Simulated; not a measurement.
## C2H2FSi: geometry relaxation

System: C2H2FSi, multiplicity 2, SMILES C#C[SiH]F.
Method: wB97X-V/def2-SVP, UKS.

The geometry comes from this level: PBE0-D4/def2-TZVP. Figures and captions count atoms from 1; the log counts them from 0 in places.

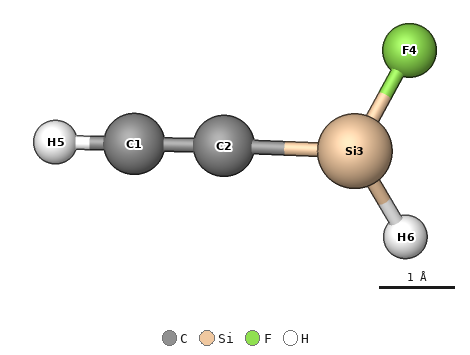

The starting structure (ball-and-stick view, seen on its broad side; atoms are numbered from 1 in the order of the input). Bond lengths as drawn: C–C 1.21 Å, C–H 1.07 Å, C–Si 1.81 Å, F–Si 1.60 Å and H–Si 1.48 Å.

Summary:

```json
{"quantity": "outcome", "value": "converged"}
{"quantity": "total energy", "value": "−466.349189 hartree"}
{"quantity": "basis functions", "value": "70"}
{"quantity": "largest force", "value": "0.009 eV/Å"}
{"quantity": "⟨S²⟩", "value": "0.755"}
{"quantity": "SCF solution under orbital rotations", "value": "stable"}
{"quantity": "dipole moment", "value": "1.79 D"}
{"quantity": "hardware", "value": "1 thread of AMD EPYC (Zen 5), 128 GiB of memory available, shared host"}
{"quantity": "wall time", "value": "29 s"}
{"quantity": "peak memory", "value": "0.28 GiB"}
```

Input file:
```yaml
crystal:
  periodic: [false, false, false]
  atoms:
    - {symbol: C, position_ang: [0.118100, -0.680000, -1.605700]}
    - {symbol: C, position_ang: [0.120400, -0.213700, -0.490100]}
    - {symbol: Si, position_ang: [0.338300, 0.466700, 1.168800]}
    - {symbol: F, position_ang: [-0.478000, -0.412300, 2.226800]}
    - {symbol: H, position_ang: [0.100300, -1.089200, -2.590300]}
    - {symbol: H, position_ang: [-0.157100, 1.864400, 1.244300]}
basis:
  gaussian:
    orbitals: def2-SVP
magnetization:
  spin_polarized: true
  initial_magnetization: 1
hamiltonian:
  xc: {name: wB97X-V}
relax: {}
```

Launched with:
```bash
dft run in.yaml --threads 1 --pin off --max-ram 3480MiB --events-out events.jsonl --progress --plain --runs-dir runs
```

Output:
```
The last accepted step is kept in runs//last_step.txt (removed where the run ends without a failure and the disk answers)
Functional definition: wB97X-V
  name "wB97X-V"
  parameter omega = 0.3/bohr
  parameter cx = 0.167
  parameter cx1 = 0.603
  parameter cx2 = 1.194
  parameter css0 = 0.556
  parameter css1 = -0.257
  parameter cos0 = 1.219
  parameter cos1 = -1.850
  parameter b = 6.0
  parameter c = 0.01
  exchange = spin_sum(e_x_unif_sr(omega)*poly(b97_u_x, 1 - cx, cx1, cx2)) + cx*exact_x_sr(omega) + exact_x_lr(omega)
  correlation = spin_sum(e_c_pw_same_spin*poly(b97_u_same, css0, css1))
      + integral(e_c_pw_opposite_spin*poly(b97_u_opposite, cos0, cos1)) + vv10(b, c)
746 factors; integrals over basis functions are off by at most 2.4e-4 eV
251 factors; integrals over basis functions are off by at most 5.4e-7 eV
mean field evaluation 1: about -12686.3952 eV, gradient 2.7e1 eV
mean field evaluation 2: about -12687.7810 eV, gradient 2.4e1 eV
mean field evaluation 4: about -12689.9432 eV, gradient 1.3e0 eV
mean field evaluation 8: about -12689.9792 eV, gradient 5.4e-2 eV
mean field evaluation 16: about -12689.9793 eV, gradient 4.0e-4 eV
mean field -12689.97931328 eV, -466.3481381859 hartree, gradient 4.3e-5 eV, S^2 0.754891; 0 other end points of the search recorded, 0 dependent functions left out
the calculation of the forces begins
reference -12689.97931251 eV, -466.3481381580 hartree; 19, 18 occupied and 51, 52 virtual orbitals, 746 factors
relax step   1: F+E_penalty+E_count = -12689.97931328 eV  Δ(F+E_penalty+E_count) = +0.000e0 eV  max|allowed force component| = 7.227e-1 eV/Å  Δτ_max = 0.0000 Å  (36 SCF iters, accepted)
these checks for a lower state are left out or cut short: starts, cluster_reference, orbital_swaps, neighbouring_geometries, increment
746 factors; integrals over basis functions are off by at most 2.7e-4 eV
251 factors; integrals over basis functions are off by at most 5.4e-7 eV
mean field -12690.00136597 eV, -466.3489486074 hartree, gradient 1.5e-5 eV, S^2 0.755072; 0 other end points of the search recorded, 0 dependent functions left out
the calculation of the forces begins
reference -12690.00136520 eV, -466.3489485792 hartree; 19, 18 occupied and 51, 52 virtual orbitals, 746 factors
relax step   2: F+E_penalty+E_count = -12690.00136597 eV  Δ(F+E_penalty+E_count) = -2.205e-2 eV  max|allowed force component| = 3.858e-1 eV/Å  Δτ_max = 0.0205 Å  (41 SCF iters, accepted)
these checks for a lower state are left out or cut short: starts, cluster_reference, orbital_swaps, neighbouring_geometries, increment
746 factors; integrals over basis functions are off by at most 2.7e-4 eV
251 factors; integrals over basis functions are off by at most 5.5e-7 eV
mean field evaluation 32: about -12690.0075 eV, gradient 6.1e-2 eV
mean field -12690.00752439 eV, -466.3491749253 hartree, gradient 1.5e-5 eV, S^2 0.754836; 0 other end points of the search recorded, 0 dependent functions left out
the calculation of the forces begins
reference -12690.00752362 eV, -466.3491748970 hartree; 19, 18 occupied and 51, 52 virtual orbitals, 746 factors
relax step   3: F+E_penalty+E_count = -12690.00752439 eV  Δ(F+E_penalty+E_count) = -6.158e-3 eV  max|allowed force component| = 5.873e-2 eV/Å  Δτ_max = 0.0129 Å  (41 SCF iters, accepted)
these checks for a lower state are left out or cut short: starts, cluster_reference, orbital_swaps, neighbouring_geometries, increment
746 factors; integrals over basis functions are off by at most 2.6e-4 eV
251 factors; integrals over basis functions are off by at most 5.5e-7 eV
mean field -12690.00769778 eV, -466.3491812973 hartree, gradient 1.5e-5 eV, S^2 0.754791; 0 other end points of the search recorded, 0 dependent functions left out
the calculation of the forces begins
reference -12690.00769701 eV, -466.3491812689 hartree; 19, 18 occupied and 51, 52 virtual orbitals, 746 factors
relax step   4: F+E_penalty+E_count = -12690.00769778 eV  Δ(F+E_penalty+E_count) = -1.734e-4 eV  max|allowed force component| = 2.416e-2 eV/Å  Δτ_max = 0.0036 Å  (36 SCF iters, accepted)
these checks for a lower state are left out or cut short: starts, cluster_reference, orbital_swaps, neighbouring_geometries, increment
746 factors; integrals over basis functions are off by at most 2.6e-4 eV
251 factors; integrals over basis functions are off by at most 5.5e-7 eV
mean field -12690.00784565 eV, -466.3491867314 hartree, gradient 1.5e-5 eV, S^2 0.754731; 0 other end points of the search recorded, 0 dependent functions left out
the calculation of the forces begins
reference -12690.00784488 eV, -466.3491867031 hartree; 19, 18 occupied and 51, 52 virtual orbitals, 746 factors
relax step   5: F+E_penalty+E_count = -12690.00784565 eV  Δ(F+E_penalty+E_count) = -1.479e-4 eV  max|allowed force component| = 1.141e-2 eV/Å  Δτ_max = 0.0065 Å  (42 SCF iters, accepted)
these checks for a lower state are left out or cut short: starts, cluster_reference, orbital_swaps, neighbouring_geometries, increment
746 factors; integrals over basis functions are off by at most 2.6e-4 eV
251 factors; integrals over basis functions are off by at most 5.5e-7 eV
mean field -12690.00789650 eV, -466.3491886000 hartree, gradient 1.6e-5 eV, S^2 0.754694; 0 other end points of the search recorded, 0 dependent functions left out
the calculation of the forces begins
reference -12690.00789573 eV, -466.3491885717 hartree; 19, 18 occupied and 51, 52 virtual orbitals, 746 factors
relax step   6: F+E_penalty+E_count = -12690.00789650 eV  Δ(F+E_penalty+E_count) = -5.085e-5 eV  max|allowed force component| = 6.906e-3 eV/Å  Δτ_max = 0.0061 Å  (36 SCF iters, accepted)
746 factors; integrals over basis functions are off by at most 2.6e-4 eV
251 factors; integrals over basis functions are off by at most 5.5e-7 eV
mean field evaluation 64: about -12690.0068 eV, gradient 2.6e-1 eV
```

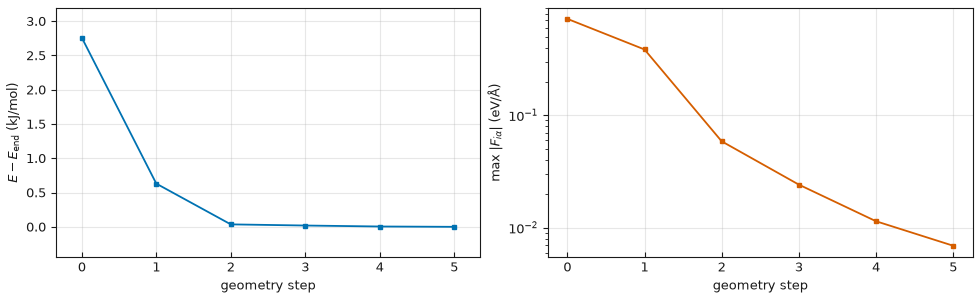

Progress of the relaxation, step by step (the first geometry is step 0 here and step 1 in the log).

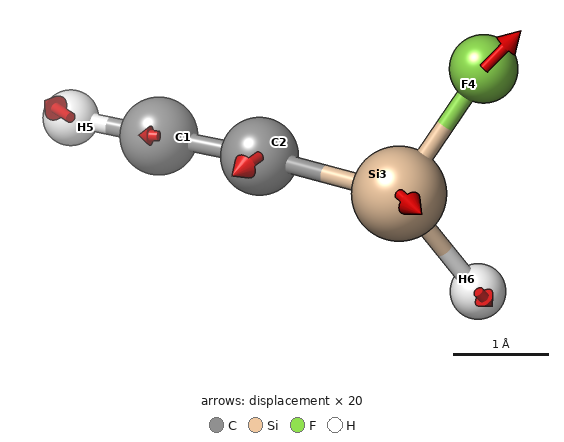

The starting structure with the displacements as red arrows, magnified 20 times (ball-and-stick view, seen at a tilt). The two geometries are laid on each other by the best rigid fit. The largest move after the best rigid fit is that of F4, 0.029 Å. By element the largest moves are F 0.029 Å, H 0.027 Å, C 0.025 Å, Si 0.022 Å. Distances before and after: Si3–F4 1.599 → 1.629 Å, C2–Si3 1.806 → 1.827 Å, C1–H5 1.066 → 1.078 Å, C1–C2 1.209 → 1.217 Å. After 5 geometry steps the energy has fallen by 2.76 kJ/mol. Largest force component: 0.72 eV/Å at the start, 0.0069 eV/Å at the end. (Atoms are counted from 1 in the order of the input.)

```
mean field -12690.00789650 eV, -466.3491886000 hartree, gradient 1.6e-5 eV, S^2 0.754694; 1 other end points of the search recorded, 0 dependent functions left out
the calculation of the forces begins
reference -12690.00789573 eV, -466.3491885717 hartree; 19, 18 occupied and 51, 52 virtual orbitals, 746 factors
Total energy: -12690.00789573 eV, -466.3491885717 hartree
Atom 0 at     0.119503    -0.683505    -1.617248 Å, force     0.003730    -0.000165     0.000294 eV/Å
Atom 1 at     0.144669    -0.213838    -0.494293 Å, force    -0.004170    -0.000754    -0.002877 eV/Å
Atom 2 at     0.348023     0.478044     1.184772 Å, force     0.006906     0.001615     0.005377 eV/Å
Atom 3 at    -0.492807    -0.423929     2.248869 Å, force    -0.001979    -0.000247    -0.002019 eV/Å
Atom 4 at     0.086640    -1.097685    -2.612390 Å, force    -0.002290     0.000990     0.001602 eV/Å
Atom 5 at    -0.164027     1.876813     1.244090 Å, force    -0.002196    -0.001439    -0.002377 eV/Å
Dipole moment:     0.150279     0.090056    -0.327952 e Å
```

Trajectory as extended XYZ (Å, eV, eV/Å), 6 frames, from step=1 to step=6:
```
6
Properties=species:S:1:pos:R:3:forces:R:3 step=1 energy=-12689.97931
C     0.1181   -0.6800   -1.6057   -0.0281  -0.1729  -0.4183
C     0.1204   -0.2137   -0.4901   -0.0009   0.1752   0.3905
Si    0.3383    0.4667    1.1688    0.6079   0.6743  -0.2321
F    -0.4780   -0.4123    2.2268   -0.5429  -0.6059   0.7227
H     0.1003   -1.0892   -2.5903   -0.0074  -0.1865  -0.4490
H    -0.1571    1.8644    1.2443   -0.0286   0.1159  -0.0137
6
Properties=species:S:1:pos:R:3:forces:R:3 step=2 energy=-12690.00137
C     0.1192   -0.6835   -1.6161   -0.0216   0.0598   0.1407
C     0.1235   -0.2136   -0.4921   -0.0002  -0.1005  -0.2449
Si    0.3384    0.4715    1.1782    0.3504   0.3858  -0.1805
F    -0.4816   -0.4166    2.2447   -0.3093  -0.3257   0.3827
H     0.0996   -1.0965   -2.6094   -0.0011  -0.0359  -0.0884
H    -0.1571    1.8745    1.2485   -0.0182   0.0165  -0.0096
6
Properties=species:S:1:pos:R:3:forces:R:3 step=3 energy=-12690.00752
C     0.1197   -0.6829   -1.6184   -0.0203   0.0069   0.0132
C     0.1299   -0.2131   -0.4948    0.0335  -0.0370  -0.0437
Si    0.3472    0.4746    1.1835    0.0046   0.0587  -0.0220
F    -0.4890   -0.4207    2.2545   -0.0253  -0.0339   0.0280
H     0.0951   -1.0972   -2.6143   -0.0003   0.0097   0.0184
H    -0.1609    1.8753    1.2434    0.0079  -0.0045   0.0060
6
Properties=species:S:1:pos:R:3:forces:R:3 step=4 energy=-12690.00770
C     0.1201   -0.6840   -1.6188   -0.0185   0.0007  -0.0021
C     0.1323   -0.2140   -0.4957    0.0242  -0.0007   0.0083
Si    0.3460    0.4769    1.1828   -0.0028   0.0001   0.0040
F    -0.4895   -0.4227    2.2535   -0.0002   0.0049  -0.0100
H     0.0937   -1.0980   -2.6142    0.0009   0.0010   0.0018
H    -0.1606    1.8777    1.2461   -0.0035  -0.0060  -0.0019
6
Properties=species:S:1:pos:R:3:forces:R:3 step=5 energy=-12690.00785
C     0.1184   -0.6837   -1.6175    0.0027   0.0047   0.0094
C     0.1386   -0.2142   -0.4942    0.0114  -0.0025  -0.0113
Si    0.3482    0.4779    1.1841   -0.0083  -0.0042   0.0005
F    -0.4914   -0.4236    2.2496    0.0011   0.0023   0.0016
H     0.0908   -1.0976   -2.6129   -0.0065  -0.0001   0.0004
H    -0.1626    1.8771    1.2446   -0.0004  -0.0001  -0.0006
6
Properties=species:S:1:pos:R:3:forces:R:3 step=6 energy=-12690.00790
C     0.1195   -0.6835   -1.6172    0.0037  -0.0002   0.0003
C     0.1447   -0.2138   -0.4943   -0.0042  -0.0008  -0.0029
Si    0.3480    0.4780    1.1848    0.0069   0.0016   0.0054
F    -0.4928   -0.4239    2.2489   -0.0020  -0.0002  -0.0020
H     0.0866   -1.0977   -2.6124   -0.0023   0.0010   0.0016
H    -0.1640    1.8768    1.2441   -0.0022  -0.0014  -0.0024
```

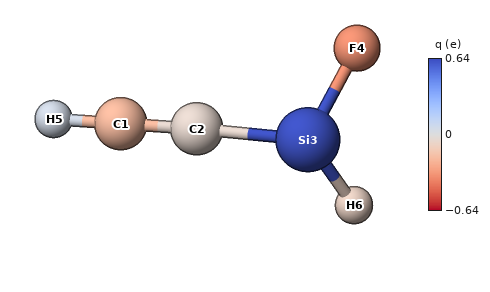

Mulliken charges, as the colour of each atom (ball-and-stick view, seen at a tilt; atoms are numbered from 1 in the order of the input). By element: C −0.20 to −0.05, Si +0.61, F −0.34 and H −0.08 to +0.05 e.
